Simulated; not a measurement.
# Dielectric response of AlAs (110) films, part 2 of 5

Wanted: ε of zincblende AlAs (110) by finite fields on slabs, and the band edges against the vacuum where run.

Plane-wave DFT, PBE, built-in PAW (the session's first sound run).

So far, gap on the k-mesh (eV): step 2 (relaxing the film, 10 atoms, units 5) 0.726.

### Step 3. Single point on the relaxed film, 10 atoms, units 5

The film was relaxed beforehand; a single point on the relaxed positions gives its levels and potential.

Contents of input.yaml:

```yaml
crystal:
  lattice:
    - [4.00222438, 0.0, 0.0]
    - [0.0, 5.66, 0.0]
    - [0.0, 0.0, 26.004448763]
  atoms:
    - { symbol: Al, position: [0.5, 0.5557587275, 0.3617004831] }
    - { symbol: As, position: [0.0, 0.7637780733, 0.3340315377] }
    - { symbol: Al, position: [0.0, -0.0285535272, 0.4182844293] }
    - { symbol: As, position: [0.5, 0.2267150421, 0.4219222561] }
    - { symbol: Al, position: [0.5, 0.4782742387, 0.500000003] }
    - { symbol: As, position: [0.0, 0.7363292916, 0.499999996] }
    - { symbol: Al, position: [0.0, -0.0285535652, 0.5817155709] }
    - { symbol: As, position: [0.5, 0.2267149997, 0.5780777454] }
    - { symbol: Al, position: [0.5, 0.555758691, 0.6382995163] }
    - { symbol: As, position: [0.0, 0.7637780285, 0.6659684621] }
kpoints:
  mp_grid: { grid: [8, 6, 1] }
hamiltonian:
  xc: pbe
scf:
  occupations: { method: fixed }
  convergence: { dr2_threshold: 1.0e-09 }
efield:
  axis: 3
  dipole_correction: true
  ramp_position: 0.97
  ramp_width: 0.06
output:
  eigenvalues: true
  write_potential: true
  write_density: true
  volumetric_format: npy
```

On the command line:

```console
$ dft run input.yaml --threads 4 --pin off --max-ram 8192MiB --backend cpu --events-out ev --progress --plain --runs-dir out
```

Numbers of over 12 decimals in the logs are rounded to 6 here.

Log:

```text
[...]
Crystal: 10 atoms, lattice volume = 589.068 Å³
Basis set: ecut = 420 eV, 11581 PW (Γ)
Bands: 55, of which v1, the nominal top of the filled ones, is band 45 counted from 1 (44 counted from 0)
Symmetry: 2 space group operations
k-points: 20 of 48 (time reversal used)
[...]
SCF iter   1: F=—  HF=-26971.033345 eV  |F-HF|=—  |Δ(HF+E_count)|=         —  Δρ=1.45e-3  dr2=5.96e-2  ethr=1.77e-3  p=0.000 e·Å  D=3.88e-9 V/Å  ΔV_dip=-0.00 eV  dr2_dipole=7.20e-8  V_vac-E_F(+/−)=5.09/5.09 eV  ⟨swp⟩=5.5  Hψ=3714  notcnv=0  defer=156
[...]
SCF iter   2: F=—  HF=-26971.030250 eV  |F-HF|=—  |Δ(HF+E_count)|=   3.09e-3  Δρ=8.88e-4  dr2=1.79e-2  ethr=6.63e-5  p=-0.000 e·Å  D=-4.23e-5 V/Å  ΔV_dip=0.00 eV  dr2_dipole=3.06e-7  V_vac-E_F(+/−)=5.29/5.29 eV  ⟨swp⟩=3.0  Hψ=1599  notcnv=0  defer=159
density mixer auto → msr1: gapped (density of states about μ 0.16 of a free-electron gas's, 84 screened modes)
SCF iter   3: F=—  HF=-26971.028595 eV  |F-HF|=—  |Δ(HF+E_count)|=   1.65e-3  Δρ=4.84e-4  dr2=2.03e-3  ethr=1.99e-5  p=0.000 e·Å  D=1.96e-5 V/Å  ΔV_dip=-0.00 eV  dr2_dipole=5.00e-8  V_vac-E_F(+/−)=5.22/5.22 eV  ⟨swp⟩=3.0  Hψ=1280  notcnv=0  defer=160
[...]
SCF iter  10: F=-26971.029367 eV  HF=-26971.029367 eV  |F-HF|=3.71e-10  |Δ(HF+E_count)|=   1.11e-8  Δρ=2.21e-7  dr2=4.46e-10  ethr=1.11e-12  p=-0.000 e·Å  D=-2.91e-9 V/Å  ΔV_dip=0.00 eV  dr2_dipole=3.84e-14  V_vac-E_F(+/−)=5.22/5.22 eV  ⟨swp⟩=16.2  Hψ=5015  notcnv=0
SCF 1 converged in 10 iterations: F = -26971.029367 eV  dr2 = 4.46e-10
[...]
SCF converged after 10 iterations
Free energy (F): -26971.029367 eV
[...]
Internal energy: -26971.029367 eV  (E = F + TS)
E sigma→0 (E₀):  -26971.029367 eV
Fermi energy:    -0.730075 eV
Dipole field:    D = -0.000000 V/Å  (p = -0.000001 e·Å, saw-weighted, corrected)
Work function:   Φ+ = 5.2237 eV   Φ− = 5.2237 eV
[...]
--- Band table (eV; the first three rows and the last of 20) ---
  k-point 0: bands = [... 41 lower, -1.2959, -1.1531, -1.0252, -0.7301, 0.8541, 1.0939, 1.4513, 1.8966, ... 6 higher]
  k-point 1: bands = [... 41 lower, -1.3898, -1.1285, -1.1082, -0.9221, 0.9551, 1.4995, 1.5151, 1.9287, ... 6 higher]
  k-point 2: bands = [... 41 lower, -1.3835, -1.3498, -1.3283, -1.1157, 1.1757, 1.5063, 1.7427, 1.8664, ... 6 higher]
  k-point 19: bands = [... 41 lower, -2.2586, -1.8687, -1.2789, -1.2783, 0.8073, 1.6677, 2.0974, 2.5038, ... 6 higher]
```

It took 26 s on 4 threads of Arm Neoverse V1, shared host; peak memory 1.4 GiB; 1.7 min of CPU time.

Reading the cycles: dr2 is the Hartree energy of the density residual (eV), the measure of convergence; HF is the Harris–Foulkes estimate of the energy, which meets the free energy F at convergence.

Numbers from this step:

```
dipole along the normal : -5.09e-7 e·Å
```

Running mean over 2.001 Å of the planar mean; the ramp of the sawtooth is left out. Electron's electrostatic potential energy less the highest filled level against z:

| z (Å) | electron's electrostatic potential energy less the highest filled level (eV) |
| --- | --- |
| 4 | 5.22 |
| 5 | 5.22 |
| 6 | 5.18 |
| 7 | 4.59 |
| 8 | 2.18 |
| 9 | -0.495 |
| 10 | -1.81 |
| 11 | -1.67 |
| 12 | -1.08 |
| 13 | -1.11 |
| 14 | -1.08 |
| 15 | -1.67 |
| 16 | -1.81 |
| 17 | -0.503 |
| 18 | 2.17 |
| 19 | 4.58 |
| 20 | 5.18 |
| 21 | 5.22 |
| 22 | 5.22 |

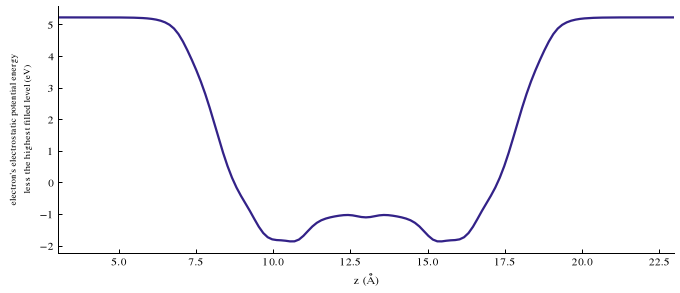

Electron's electrostatic potential energy less the highest filled level against z.

The gap is 0.73 eV, with the valence edge 5.22 eV and the conduction edge 4.50 eV under the upper vacuum level.

### Step 4. Atoms held, 10 atoms, units 5, field 0.1 V/Å

A sawtooth potential applies the field, turning back in the middle of the vacuum. With the dipole correction the typed value is the field outside the slab. The induced dipole is small, so the SCF threshold is tight.

Changes to input.yaml since step 3:

```diff
@@ -22,3 +22,3 @@
   occupations: { method: fixed }
-  convergence: { dr2_threshold: 1.0e-09 }
+  convergence: { dr2_threshold: 1.0e-10 }
 efield:
@@ -28,4 +28,4 @@
   ramp_width: 0.06
+  amplitude: 0.1
 output:
-  eigenvalues: true
   write_potential: true
```

Log:

```text
[...]
Crystal: 10 atoms, lattice volume = 589.068 Å³
Basis set: ecut = 420 eV, 11581 PW (Γ)
Bands: 55, of which v1, the nominal top of the filled ones, is band 45 counted from 1 (44 counted from 0)
Symmetry: 2 space group operations
k-points: 20 of 48 (time reversal used)
[...]
SCF iter   1: F=—  HF=-26972.575611 eV  |F-HF|=—  |Δ(HF+E_count)|=         —  Δρ=2.41e-2  dr2=5.69e0  ethr=3.10e-3  p=0.132 e·Å  D=4.06e-2 V/Å  ΔV_dip=-1.06 eV  dr2_dipole=1.00e-3  V_vac-E_F(+/−)=7.68/6.36 eV  ⟨swp⟩=5.3  Hψ=3715  notcnv=0  defer=150
[...]
SCF iter  14: F=-26971.035598 eV  HF=-26971.035598 eV  |F-HF|=5.09e-11  |Δ(HF+E_count)|=  8.73e-11  Δρ=4.41e-8  dr2=1.31e-11  ethr=1.00e-12  p=0.125 e·Å  D=3.83e-2 V/Å  ΔV_dip=-1.00 eV  dr2_dipole=2.29e-12  V_vac-E_F(+/−)=5.88/4.50 eV  ⟨swp⟩=15.6  Hψ=4071  notcnv=0
SCF 1 converged in 14 iterations: F = -26971.035598 eV  dr2 = 1.31e-11
[...]
SCF converged after 14 iterations
[...]
Free energy (F): -26971.035598 eV
[...]
Internal energy: -26971.035598 eV  (E = F + TS)
E sigma→0 (E₀):  -26971.035598 eV
Fermi energy:    -0.729326 eV
Dipole field:    D = 0.038284 V/Å  (p = 0.124629 e·Å, saw-weighted, corrected)
Work function:   not extracted (applied field tilts the vacuum); planar V_es + V_field profile in the machine report
[...]
--- Band table (eV; the first three rows and the last of 20) ---
  k-point 0: bands = [... 41 lower, -1.2975, -1.1519, -1.0260, -0.7293, 0.8525, 1.0914, 1.4520, 1.8951, ... 6 higher]
  k-point 1: bands = [... 41 lower, -1.3903, -1.1281, -1.1094, -0.9207, 0.9535, 1.4837, 1.5280, 1.9292, ... 6 higher]
  k-point 2: bands = [... 41 lower, -1.3845, -1.3596, -1.3162, -1.1148, 1.1735, 1.5055, 1.7367, 1.8713, ... 6 higher]
  k-point 19: bands = [... 41 lower, -2.2586, -1.8694, -1.2972, -1.2594, 0.8055, 1.6681, 2.0965, 2.4997, ... 6 higher]
```

Run time: 30 s. Hardware: 4 threads; peak memory 1.4 GiB.

Numbers from this step:

* gap on the k-mesh: 0.7237 eV
* dipole along the normal: 0.1246 e·Å

The dipole is 0.125 e·Å, and the gap on the mesh 0.724 eV.

### Step 5. Atoms held, 10 atoms, units 5, field -0.1 V/Å

Changes to input.yaml since step 4:

```diff
@@ -28,3 +28,3 @@
   ramp_width: 0.06
-  amplitude: 0.1
+  amplitude: -0.1
 output:
```

Log:

```text
[...]
Crystal: 10 atoms, lattice volume = 589.068 Å³
Basis set: ecut = 420 eV, 11581 PW (Γ)
Bands: 55, of which v1, the nominal top of the filled ones, is band 45 counted from 1 (44 counted from 0)
Symmetry: 2 space group operations
k-points: 20 of 48 (time reversal used)
[...]
k-point 0: bands = [... 41 lower, -1.2975, -1.1519, -1.0260, -0.7293, 0.8525, 1.0914, 1.4520, 1.8951, ... 6 higher]
  k-point 1: bands = [... 41 lower, -1.3903, -1.1281, -1.1094, -0.9207, 0.9535, 1.4837, 1.5280, 1.9292, ... 6 higher]
  k-point 2: bands = [... 41 lower, -1.3845, -1.3596, -1.3162, -1.1148, 1.1735, 1.5055, 1.7367, 1.8713, ... 6 higher]
  k-point 19: bands = [... 41 lower, -2.2586, -1.8694, -1.2972, -1.2594, 0.8055, 1.6681, 2.0965, 2.4997, ... 6 higher]
[key lines of the parts left out:]
SCF converged after 14 iterations
Free energy (F): -26971.035598 eV
Fermi energy:    -0.729326 eV
Dipole field:    D = -0.038284 V/Å  (p = -0.124630 e·Å, saw-weighted, corrected)
```

Run time: 29 s. Hardware: 4 threads; peak memory 1.4 GiB.

The dipole is -0.125 e·Å, and the gap on the mesh 0.724 eV.

### Step 6. Response with the atoms held, 10 atoms, units 5

This step: plane-wave DFT, PBE, built-in PAW; response to a field along the normal, atoms held.

The two fields give this film's response with the atoms held: the electronic part.

Numbers from this step:

* equivalent conductor thickness p/(ε₀AE): 9.956 Å
* distance between the outer atoms: 8.632 Å
* thickness: 10.01 Å
* inner field over outer field: 0.09149
* local ε in the middle: 10.93

Local field over the applied field, running mean. From the potentials at -0.1 and 0.1 V/Å; running mean over 2.001 Å, taken twice. The local field over applied field by z:

| z (Å) | local field over applied field |
| --- | --- |
| 4 | 0.999 |
| 5 | 0.988 |
| 6 | 0.926 |
| 7 | 0.726 |
| 8 | 0.411 |
| 9 | 0.161 |
| 10 | 0.0820 |
| 11 | 0.0919 |
| 12 | 0.0947 |
| 13 | 0.0898 |
| 14 | 0.0947 |
| 15 | 0.0920 |
| 16 | 0.0820 |
| 17 | 0.160 |
| 18 | 0.410 |
| 19 | 0.725 |
| 20 | 0.925 |
| 21 | 0.988 |

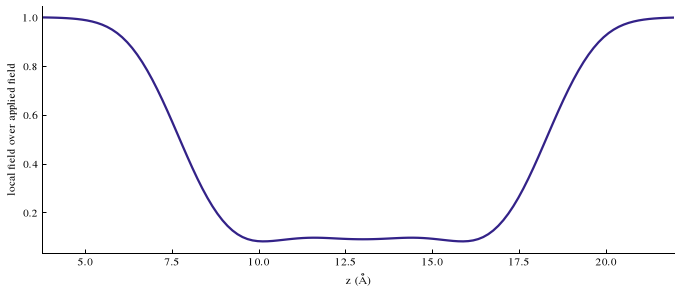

Local field over applied field, plotted against z.

The induced electron density oscillates, so the rows of the table below give means over windows of 2.02 Å about each position, cut where the curve ends. Its maxima inside the range that stand out by 2 % of the span (Å: e/Å³ per V/Å): 7.7: 0.00306, 9.2: 9.1e-4, 11.6: 8.0e-4, 13.6: 6.2e-4, 15.6: 9.2e-4, 17.0: -6.6e-4. Its minima: 9.0: 6.6e-4, 10.4: -9.2e-4, 12.4: -6.2e-4, 14.4: -8.0e-4, 16.8: -9.1e-4, 18.3: -0.00306.

Electrons, planar mean, per unit field. The induced electron density by z; means over each step:

| z (Å) | induced electron density (e/Å³ per V/Å) |
| --- | --- |
| 4.77 | 4.7e-5 |
| 6.79 | 0.00147 |
| 8.81 | 0.00118 |
| 10.83 | -1.4e-4 |
| 12.85 | 2.5e-5 |
| 14.87 | 4.4e-5 |
| 16.89 | -7.0e-4 |
| 18.91 | -0.00183 |
| 20.93 | -8.9e-5 |

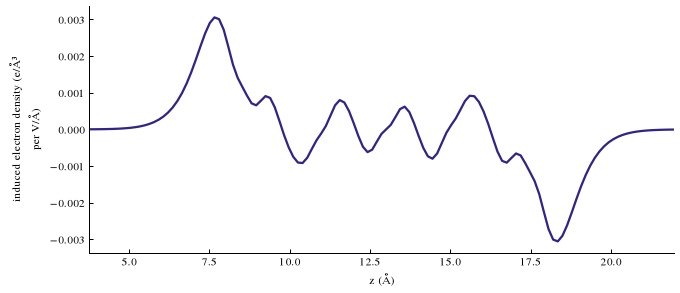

Induced electron density against z.

By hand: between -0.1 and 0.1 V/Å the dipole changes by 0.2493 e·Å, a slope of 1.246 e·Å²/V. A perfect conductor of thickness t has p = ε₀AEt, so t = 180.95 × 1.246 / 22.653 = 9.96 Å (e/ε₀ = 180.95 V·Å, A in Å²).

The induced dipole is that of a conductor 9.96 Å thick.

### Step 7. Relaxing in the field, 10 atoms, field 0.05 V/Å

This step: plane-wave DFT, PBE, built-in PAW.

Now the atoms may follow the field. A weak field makes forces of meV/Å to tens of meV/Å, so the force tolerance is set well below the usual one.

Changes to input.yaml since step 5:

```diff
@@ -28,3 +28,6 @@
   ramp_width: 0.06
-  amplitude: -0.1
+  amplitude: 0.05
+relax:
+  f_tol: 0.0006
+  max_steps: 70
 output:
```

Log:

```text
[...]
Crystal: 10 atoms, lattice volume = 589.068 Å³
Basis set: ecut = 420 eV, 11581 PW (Γ), exchange–correlation on 54×80×360 points (8 copies of the dense FFT grid, shifted against one another)
Bands: 55, of which v1, the nominal top of the filled ones, is band 45 counted from 1 (44 counted from 0)
Symmetry: 2 space group operations
k-points: 20 of 48 (time reversal used)
[...]
SCF iter   1: F=—  HF=-26972.570816 eV  |F-HF|=—  |Δ(HF+E_count)|=         —  Δρ=2.41e-2  dr2=5.69e0  ethr=3.10e-3  p=0.066 e·Å  D=2.03e-2 V/Å  ΔV_dip=-0.53 eV  dr2_dipole=2.47e-4  V_vac-E_F(+/−)=7.37/6.71 eV  ⟨swp⟩=5.3  Hψ=3659  notcnv=0  defer=149
[...]
SCF iter  14: F=-26971.030943 eV  HF=-26971.030943 eV  |F-HF|=4.37e-11  |Δ(HF+E_count)|=  1.89e-10  Δρ=4.45e-8  dr2=1.08e-11  ethr=1.00e-12  p=0.062 e·Å  D=1.91e-2 V/Å  ΔV_dip=-0.50 eV  dr2_dipole=4.35e-13  V_vac-E_F(+/−)=5.55/4.86 eV  ⟨swp⟩=7.0  Hψ=4853  notcnv=0
SCF 1 converged in 14 iterations: F = -26971.030943 eV  dr2 = 1.08e-11
[...]
relax step   1: F+E_penalty+E_count = -26971.03094331 eV  Δ(F+E_penalty+E_count) = +0.000e0 eV  max|allowed force component| = 1.333e-2 eV/Å  Δτ_max = 0.0000 Å  (14 SCF iters, accepted)
[...]
SCF iter   8: F=-26971.030968 eV  HF=-26971.030968 eV  |F-HF|=5.09e-11  |Δ(HF+E_count)|=  1.13e-10  Δρ=4.88e-8  dr2=1.49e-11  ethr=1.00e-12  p=0.063 e·Å  D=1.94e-2 V/Å  ΔV_dip=-0.51 eV  dr2_dipole=8.35e-13  V_vac-E_F(+/−)=5.55/4.87 eV  ⟨swp⟩=7.0  Hψ=4806  notcnv=0
SCF 2 converged in 8 iterations: F = -26971.030968 eV  dr2 = 1.49e-11
relax step   2: F+E_penalty+E_count = -26971.03096768 eV  Δ(F+E_penalty+E_count) = -2.437e-5 eV  max|allowed force component| = 1.798e-3 eV/Å  Δτ_max = 0.0013 Å  (8 SCF iters, accepted)
SCF iter   1: F=—  HF=-26971.030955 eV  |F-HF|=—  |Δ(HF+E_count)|=         —  Δρ=2.51e-5  dr2=3.87e-6  ethr=1.72e-7  p=0.063 e·Å  D=1.94e-2 V/Å  ΔV_dip=-0.51 eV  dr2_dipole=4.01e-8  V_vac-E_F(+/−)=5.55/4.87 eV  ⟨swp⟩=2.0  Hψ=1836  notcnv=0  defer=160
[...]
SCF iter   7: F=-26971.030969 eV  HF=-26971.030969 eV  |F-HF|=2.18e-11  |Δ(HF+E_count)|=  2.11e-10  Δρ=9.75e-8  dr2=6.12e-11  ethr=1.00e-12  p=0.063 e·Å  D=1.95e-2 V/Å  ΔV_dip=-0.51 eV  dr2_dipole=1.89e-12  V_vac-E_F(+/−)=5.55/4.87 eV  ⟨swp⟩=7.0  Hψ=4971  notcnv=0
SCF 3 converged in 7 iterations: F = -26971.030969 eV  dr2 = 6.12e-11
relax step   3: F+E_penalty+E_count = -26971.03096901 eV  Δ(F+E_penalty+E_count) = -1.332e-6 eV  max|allowed force component| = 2.767e-4 eV/Å  Δτ_max = 0.0008 Å  (7 SCF iters, accepted)
NSCF: frozen V_eff on 20 k-points
[...]
SCF converged after 7 iterations
[...]
Free energy (F): -26971.030969 eV
[...]
Internal energy: -26971.030969 eV  (E = F + TS)
E sigma→0 (E₀):  -26971.030969 eV
Fermi energy:    -0.729755 eV
Dipole field:    D = 0.019456 V/Å  (p = 0.063337 e·Å, saw-weighted, corrected)
Work function:   not extracted (applied field tilts the vacuum); planar V_es + V_field profile in the machine report
[...]
--- Forces (eV/Å), atoms counted from 1 ---
  atom   1  Al     0.00000000     0.00004166     0.00008551
  atom   2  As     0.00000000    -0.00004921     0.00017864
  atom   3  Al     0.00000000     0.00008823    -0.00027634
  atom   4  As     0.00000000     0.00018710     0.00003710
  atom   5  Al     0.00000000    -0.00003494    -0.00001566
  atom   6  As     0.00000000    -0.00001346    -0.00005459
  atom   7  Al     0.00000000     0.00001657    -0.00026643
  atom   8  As     0.00000000    -0.00016188     0.00006806
  atom   9  Al     0.00000000    -0.00012247     0.00002537
  atom  10  As     0.00000000     0.00004845     0.00022169
  max |Σ_I F_I| component: 3.36e-6 eV/Å
--- Band table (eV; the first three rows and the last of 20) ---
  k-point 0: bands = [... 41 lower, -1.2963, -1.1528, -1.0254, -0.7298, 0.8540, 1.0933, 1.4515, 1.8963, ... 6 higher]
  k-point 1: bands = [... 41 lower, -1.3900, -1.1284, -1.1085, -0.9217, 0.9550, 1.4955, 1.5186, 1.9286, ... 6 higher]
  k-point 2: bands = [... 41 lower, -1.3837, -1.3520, -1.3256, -1.1156, 1.1754, 1.5062, 1.7417, 1.8671, ... 6 higher]
  k-point 19: bands = [... 41 lower, -2.2584, -1.8690, -1.2871, -1.2700, 0.8069, 1.6676, 2.0972, 2.5031, ... 6 higher]
--- Relaxed structure (3 steps of the walk, 3 accepted, 0 SCFs on fresh bases) ---
  F+E_penalty+E_count = -26971.03096901 eV   max|allowed force component| = 2.767e-4 eV/Å
  atoms:
    - { symbol: Al, position: [0.5, 0.555707, 0.361730] }
    - { symbol: As, position: [0.0, 0.763655, 0.334011] }
    - { symbol: Al, position: [0.0, -0.028541, 0.418289] }
    - { symbol: As, position: [0.5, 0.226684, 0.421910] }
    - { symbol: Al, position: [0.5, 0.478249, 0.500021] }
    - { symbol: As, position: [0.0, 0.736332, 0.499960] }
    - { symbol: Al, position: [0.0, -0.028554, 0.581725] }
    - { symbol: As, position: [0.5, 0.226757, 0.578071] }
    - { symbol: Al, position: [0.5, 0.555807, 0.638335] }
    - { symbol: As, position: [0.0, 0.763904, 0.665948] }
```

It took 52 s on 4 threads; peak memory 1.2 GiB.

No atom moved by 0.005 Å in the relaxation.

This step gave:

| Quantity | Value |
| --- | --- |
| gap on the k-mesh | 0.7258 eV |
| dipole along the normal | 0.06334 e·Å |

The relaxation took 3 steps and lowered the energy by 2.6e-5 eV; the largest force on the free atoms ends at 2.8e-4 eV/Å.

The dipole is 0.0633 e·Å, and the gap on the mesh 0.726 eV.

### Step 8. Field on, atoms free, 10 atoms, field -0.05 V/Å

The opposite sign, again from the field-free geometry; the difference of the two cancels what relaxes without a field.

Changes to input.yaml since step 7:

```diff
@@ -28,3 +28,3 @@
   ramp_width: 0.06
-  amplitude: 0.05
+  amplitude: -0.05
 relax:
```

Log:

```text
[...]
Crystal: 10 atoms, lattice volume = 589.068 Å³
Basis set: ecut = 420 eV, 11581 PW (Γ), exchange–correlation on 54×80×360 points (8 copies of the dense FFT grid, shifted against one another)
Bands: 55, of which v1, the nominal top of the filled ones, is band 45 counted from 1 (44 counted from 0)
Symmetry: 2 space group operations
k-points: 20 of 48 (time reversal used)
[...]
- { symbol: Al, position: [0.0, -0.028554, 0.418275] }
    - { symbol: As, position: [0.5, 0.226757, 0.421929] }
    - { symbol: Al, position: [0.5, 0.478249, 0.499979] }
    - { symbol: As, position: [0.0, 0.736332, 0.500040] }
    - { symbol: Al, position: [0.0, -0.028541, 0.581711] }
    - { symbol: As, position: [0.5, 0.226685, 0.578090] }
    - { symbol: Al, position: [0.5, 0.555707, 0.638270] }
    - { symbol: As, position: [0.0, 0.763655, 0.665989] }
[key lines of the parts left out:]
SCF converged after 7 iterations
Free energy (F): -26971.030969 eV
Fermi energy:    -0.729755 eV
Dipole field:    D = -0.019456 V/Å  (p = -0.063337 e·Å, saw-weighted, corrected)
```

Run time: 51 s. Hardware: 4 threads; peak memory 1.2 GiB; 3.4 min of CPU time.

No atom moved by 0.005 Å in the relaxation.

The relaxation took 3 steps and lowered the energy by 2.6e-5 eV; the largest force on the free atoms ends at 2.8e-4 eV/Å.

The dipole is -0.0633 e·Å, and the gap on the mesh 0.726 eV.

### Step 9. Response with the atoms relaxed, 10 atoms, units 5

This step: plane-wave DFT, PBE, built-in PAW; response to a field along the normal, atoms relaxed.

The two relaxed runs give the static response.

Numbers from this step:

```
equivalent conductor thickness p/(ε₀AE) : 10.12 Å
inner field over outer field            : 0.08737
local ε in the middle                   : 11.45
```

Local field over the applied field, running mean. From the potentials at -0.05 and 0.05 V/Å; running mean over 2.001 Å, taken twice. Local field over applied field against z:

| z (Å) | local field over applied field |
| --- | --- |
| 4 | 0.999 |
| 5 | 0.988 |
| 6 | 0.921 |
| 7 | 0.732 |
| 8 | 0.424 |
| 9 | 0.134 |
| 10 | 0.0352 |
| 11 | 0.0768 |
| 12 | 0.0916 |
| 13 | 0.0809 |
| 14 | 0.0917 |
| 15 | 0.0769 |
| 16 | 0.0352 |
| 17 | 0.133 |
| 18 | 0.423 |
| 19 | 0.731 |
| 20 | 0.921 |
| 21 | 0.988 |

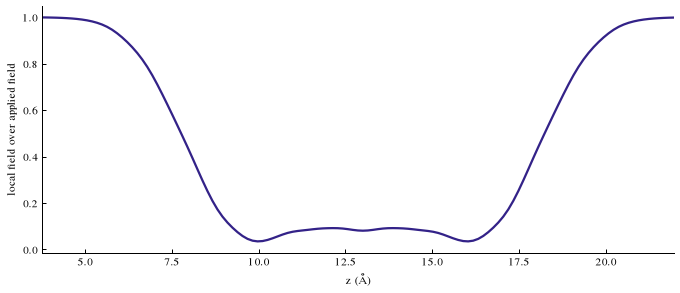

Local field over applied field, plotted against z.

The induced dipole is that of a conductor 10.12 Å thick.

(Part 2 of 5 ends here.)

[Logs are printed without paths, hosts, clocks, repeated set-up lines and the standing remarks that a program may print on its own settings, such as how far it seeks lower states.]

[Hosts, paths, dates, database ids (printed as entryN), source tags and the programs' standing remarks are cut or masked in the printed files.]

[Maps of the electrostatic potential energy from the program leave out the sawtooth potential of an applied field or a dipole correction, so their vacuum need not be flat; planar profiles and work functions include it.]
